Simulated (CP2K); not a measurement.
# AlSnSiH7 (SMILES [SiH3][AlH][SnH3]): GFN2-xTB

What is the energy change on altering one bond length of AlSnSiH7 at GFN2-xTB? 

The results are computed with CP2K 2026.2.

6 further runs of the same task are left out: 1 that didn't finish, 5 set aside as unsound or not needed. Runs told in other sessions of the task aren't counted.

## (1) Starting point

The species is AlSnSiH7 (10 atoms), meant as a singlet with charge 0. As SMILES, `[SiH3][AlH][SnH3]`. The shape is that of a PBE0-D4/def2-TZVP optimisation.

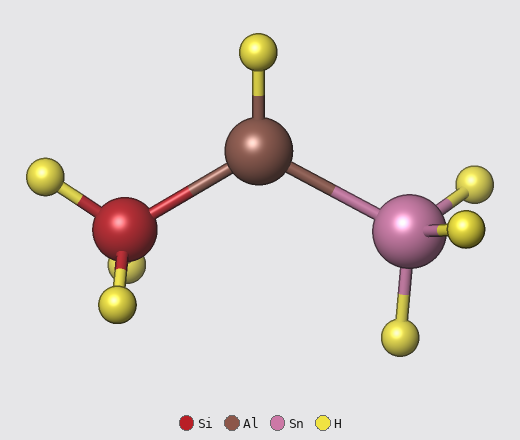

Viewed from a chosen angle; silicon red, aluminium brown, tin pink, hydrogen yellow.

## (2) The energy at GFN2-xTB

The input, qs.inp:

```
&GLOBAL
  PROJECT_NAME qs
  RUN_TYPE ENERGY
  PRINT_LEVEL MEDIUM
&END GLOBAL

&FORCE_EVAL
  METHOD QS
  &DFT
    &QS
      METHOD XTB
      EPS_DEFAULT 1.0E-10
      &XTB
        GFN_TYPE TBLITE
        &TBLITE
          METHOD GFN2
        &END TBLITE
        CHECK_ATOMIC_CHARGES F
      &END XTB
    &END QS
    &POISSON
      PERIODIC NONE
      POISSON_SOLVER ANALYTIC
    &END POISSON
    &SCF
      SCF_GUESS ATOMIC
      EPS_SCF 1.0E-07
      MAX_SCF 150
      ADDED_MOS 4
      &DIAGONALIZATION
        ALGORITHM STANDARD
      &END DIAGONALIZATION
      &MIXING
        METHOD DIRECT_P_MIXING
        ALPHA 0.4
      &END MIXING
      &SMEAR ON
        METHOD FERMI_DIRAC
        ELECTRONIC_TEMPERATURE [K] 300
      &END SMEAR
    &END SCF
    &PRINT
      &MOMENTS
        PERIODIC F
        REFERENCE COM
        MAX_MOMENT 1
      &END MOMENTS
      &MO ON
        ENERGIES T
        OCCUPATION_NUMBERS T
        NDIGITS 6
        &EACH
          QS_SCF 0
        &END EACH
        ADD_LAST NUMERIC
      &END MO
      &HIRSHFELD OFF
      &END HIRSHFELD
    &END PRINT
  &END DFT
  &SUBSYS
    &CELL
      ABC 17.2 16.5 16.5
      PERIODIC NONE
    &END CELL
    &COORD
      UNIT bohr
      Si    -3.2646909     1.9216625    -1.8659156
      Al     1.1922282     0.6918287    -1.4584906
      Sn     2.6527975    -2.1612798     2.4180935
      H     -4.8839972    -0.3830475    -1.9955508
      H     -3.8282072     3.5007176    -4.1267839
      H     -4.0714149     3.3639015     0.4185743
      H      3.2563761     1.5580792    -3.4640570
      H      4.9284057    -0.7073245     4.2038847
      H      0.2426408    -2.9130128     4.4404784
      H      3.9332760    -4.9680900     1.4358139
    &END COORD
    &TOPOLOGY
      &CENTER_COORDINATES
      &END CENTER_COORDINATES
    &END TOPOLOGY
  &END SUBSYS
&END FORCE_EVAL
```

Started as:

```
$ OMP_NUM_THREADS=1 cp2k.psmp -i qs.inp > qs.out 2>&1
```

Standard output:

```text
CP2K| version string:                                       CP2K version 2026.2
[...]
 GLOBAL| Method name                                                        CP2K
[...]
 GLOBAL| Run type                                                         ENERGY
[...]
                             - Atoms:                                         10
[...]
                             - Spherical basis functions:                     34
[...]
 Number of electrons:                                                         18
[...]
  *** SCF run converged in    31 steps ***
[...]
  Fermi energy:                                                -0.28249929875626
[...]
 TB_DIPOLE| Moment [Debye]         -1.25532463       0.70747950      -0.66024195
 TB_DIPOLE| Derivative [a.u.]       0.00000000       0.00000000       0.00000000
[...]
 ENERGY| Total FORCE_EVAL ( QS ) energy [hartree]             -8.412776185742890
[...]
```

Wall time 0.28 s (1 thread of Arm Neoverse V2, shared host).

## (3) The distorted shape at the same level

The input, job.inp:

```
&GLOBAL
    PROJECT_NAME job
    RUN_TYPE ENERGY
    PRINT_LEVEL MEDIUM
&END GLOBAL
&FORCE_EVAL
    METHOD QS
    &DFT
        CHARGE 0
        MULTIPLICITY 1
        &QS
            METHOD XTB
            EPS_DEFAULT 1.0E-10
            &XTB
                GFN_TYPE TBLITE
                &TBLITE
                    METHOD GFN2
                &END TBLITE
                CHECK_ATOMIC_CHARGES F
            &END XTB
        &END QS
        &POISSON
            PERIODIC NONE
            POISSON_SOLVER ANALYTIC
        &END POISSON
        # self-consistent field
        &SCF
            SCF_GUESS ATOMIC
            EPS_SCF 1.0E-07
            MAX_SCF 150
            ADDED_MOS 4
            &DIAGONALIZATION
                ALGORITHM STANDARD
            &END DIAGONALIZATION
            &MIXING
                METHOD DIRECT_P_MIXING
                ALPHA 0.4
            &END MIXING
            &SMEAR ON
                METHOD FERMI_DIRAC
                ELECTRONIC_TEMPERATURE [K] 300
            &END SMEAR
        &END SCF
        &PRINT
            &MOMENTS
                PERIODIC F
                REFERENCE COM
                MAX_MOMENT 1
            &END MOMENTS
            &MO ON
                ENERGIES T
                OCCUPATION_NUMBERS T
                NDIGITS 6
                &EACH
                    QS_SCF 0
                &END EACH
                ADD_LAST NUMERIC
            &END MO
            &HIRSHFELD OFF
            &END HIRSHFELD
        &END PRINT
    &END DFT
    # structure
    &SUBSYS
        &CELL
            ABC [angstrom] 17.2 17.7 16.5
            PERIODIC NONE
        &END CELL
        &COORD
            UNIT bohr
            Si    -4.2890982     4.1671636    -1.0800730
            Al     0.1678209     2.9373298    -0.6726480
            Sn     1.6283902     0.0842213     3.2039362
            H     -5.9084045     1.8624536    -1.2097082
            H     -4.8526145     5.7462187    -3.3409413
            H     -5.0958222     5.6094026     1.2044169
            H      2.2319688     3.8035803    -2.6782144
            H      3.9039984     1.5381766     4.9897273
            H     -0.7817665    -0.6675117     5.2263211
            H      3.9332760    -4.9680900     1.4358139
        &END COORD
        &TOPOLOGY
            &CENTER_COORDINATES
            &END CENTER_COORDINATES
        &END TOPOLOGY
    &END SUBSYS
&END FORCE_EVAL
```

Started as:

```
$ OMP_NUM_THREADS=1 cp2k.psmp job.inp > job.out
```

Standard output:

```text
CP2K| version string:                                       CP2K version 2026.2
[...]
 GLOBAL| Method name                                                        CP2K
[...]
 GLOBAL| Run type                                                         ENERGY
[...]
 GENERATE| WARNING:: No connections detected for Hydrogen - Atom Nr:        10 !
 GENERATE|  Preliminary Number of Bonds generated:                             0
 GENERATE|  Achieved consistency in connectivity generation.
[...]
                             - Atoms:                                         10
[...]
                             - Spherical basis functions:                     34
[...]
 Number of electrons:                                                         18
[...]
  *** SCF run converged in    36 steps ***
[...]
  Fermi energy:                                                -0.33135509721700
[...]
 TB_DIPOLE| Moment [Debye]         -3.38714634       3.84828722      -0.96208100
 TB_DIPOLE| Derivative [a.u.]       0.00000000       0.00000000       0.00000000
[...]
 ENERGY| Total FORCE_EVAL ( QS ) energy [hartree]             -8.340870568123014
[...]
```

It took 0.3 s on 1 thread of Arm Neoverse V2, shared host.

## (4) What came out

Level: GFN2-xTB.

| quantity | value |
| --- | --- |
| first shape: total energy | -8.41278 Eh |
| first shape: dipole moment (from atomic charges alone) | 1.59 D |
| first shape: HOMO energy | -9.75 eV |
| first shape: LUMO energy | -6.79 eV |
| first shape: HOMO–LUMO gap | 2.96 eV |
| first shape: dispersion energy | -15.02 kJ/mol |
| distorted shape: total energy | -8.34087 Eh |
| distorted shape: dipole moment (from atomic charges alone) | 5.22 D |
| distorted shape: HOMO energy | -9.49 eV |
| distorted shape: LUMO energy | -8.55 eV |
| distorted shape: HOMO–LUMO gap | 0.94 eV |
| distorted shape: dispersion energy | -16.82 kJ/mol |
| energy change with the Sn3–H10 bond stretched from 1.713 to 3.084 Å | 1.957 eV |

One bond (distorted shape) is far stretched, which a spin-restricted single reference describes badly. With the Sn3–H10 bond stretched from 1.713 to 3.084 Å the energy rises by 1.96 eV (189 kJ/mol). The first shape isn't relaxed at this level, so the change isn't measured from a minimum. A restricted reference can't describe the breaking bond well at this length. The dipole (first shape) comes from point charges on the atoms alone, without atomic dipoles, so it is partial. The dipole (distorted shape) comes from point charges on the atoms alone, without atomic dipoles, so it is partial.
